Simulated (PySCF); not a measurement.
**C5H12N2Si: density, localisation and related maps**

Input file:

```
{"job": {"kind": "nmr", "xc": "PBE0", "basis": "pcSseg-1"}, "charge": 0, "multiplicity": 1}
C     -2.070020     0.974327     0.157191
N     -1.219899     0.046690    -0.555207
C     -1.366216    -1.306221    -0.060911
C      0.156278     0.487775    -0.667798
C      0.904976    -0.386481    -1.646493
N      2.092286    -0.746539    -1.439002
Si     2.689365    -0.164033     0.099609
C      1.001667     0.561095     0.624020
H     -1.979860     1.962505    -0.292163
H     -1.828350     1.051813     1.228277
H     -3.103961     0.642799     0.062509
H     -1.209495    -1.395962     1.024876
H     -0.655207    -1.955692    -0.568587
H     -2.376997    -1.648537    -0.285004
H      0.122781     1.484221    -1.132205
H      0.392386    -0.680315    -2.557284
H      3.715564     0.850529    -0.116534
H      3.144721    -1.296875     0.897452
H      0.541392    -0.049336     1.399836
H      1.043442     1.578916     1.004990
```

Command:

```sh
OMP_NUM_THREADS=1 python probes_run.py task.json out
```

Geometry: GFN2-xTB.

The calculation used PBE0/pcSseg-1, SCF density, gas phase, non-relativistic (PySCF 2.14.0).

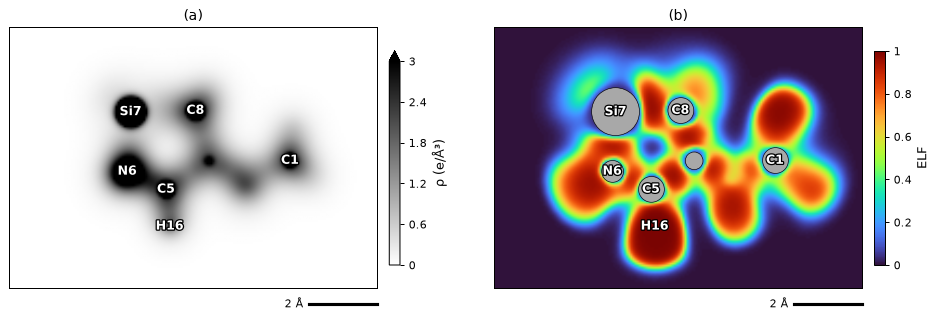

Figure 1. (a) electron density; (b) electron localisation function on the plane of atoms N6, Si7 and C8. Grey discs cover the atomic cores in the ELF map.

Question: Interpret the plot.

Answer:
- Atoms in the plane: C, N, Si and H.
- C–N (1.26 Å): ρ is about 2.8 e/Å³ halfway; the ELF peaks at about 0.90 between the atoms; a multiple bond.
- Si–N (1.75 Å): ρ is about 1.1 e/Å³ halfway; the ELF peaks at about 0.95 between the atoms; a polar covalent bond.
- C–Si (1.91 Å): ρ at the midpoint is about 0.9 e/Å³; the ELF peaks at about 0.95 between the atoms; a shared electron pair.
- C–H (1.09 Å): ρ at the midpoint is about 2.1 e/Å³; the ELF climbs to about 1 towards the hydrogen, as it does in any bond to H; an ordinary covalent bond to hydrogen.
- The ELF also peaks beside N2 and N6, away from the bonds: lone-pair regions.

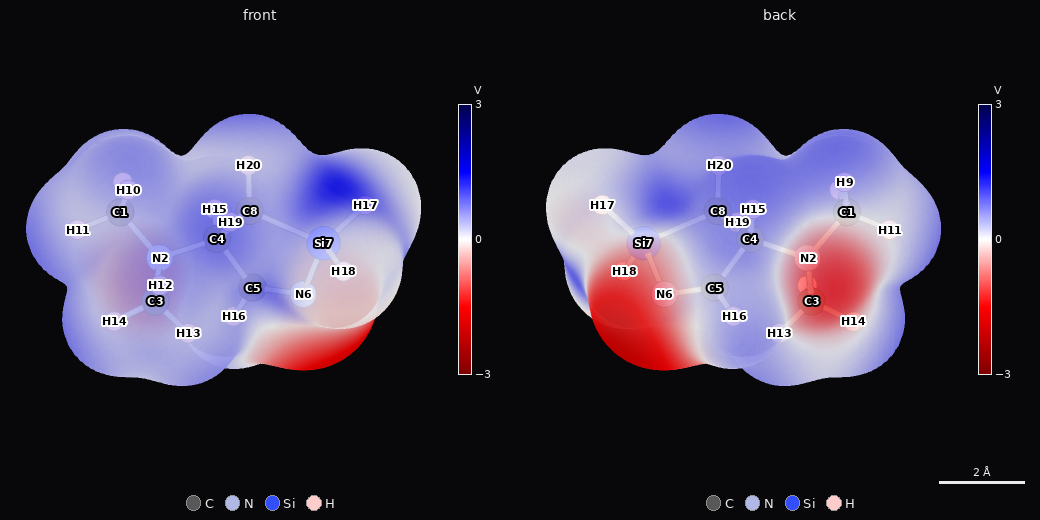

Figure 2. The molecular electrostatic potential painted on the density surface at 0.002 e/bohr³, seen from the front and from behind; the colour scale runs from red (negative) to blue (positive).

Question: Describe the electrostatic potential map.

Answer: The most negative region (about −2.0 V) lies over N6, the most positive (about +1.4 V) over Si7. N6 is a likely acceptor of a hydrogen bond.

Question: How polar is the molecule by this calculation?

Answer: Its dipole moment is 2.62 D.

The PBE0/pcSseg-1 NMR shielding run behind this (20 atoms in its input) needed 51 s on one thread of Arm Neoverse V1, with a peak memory of 0.92 GiB. The host was shared with other jobs, which can slow a run.
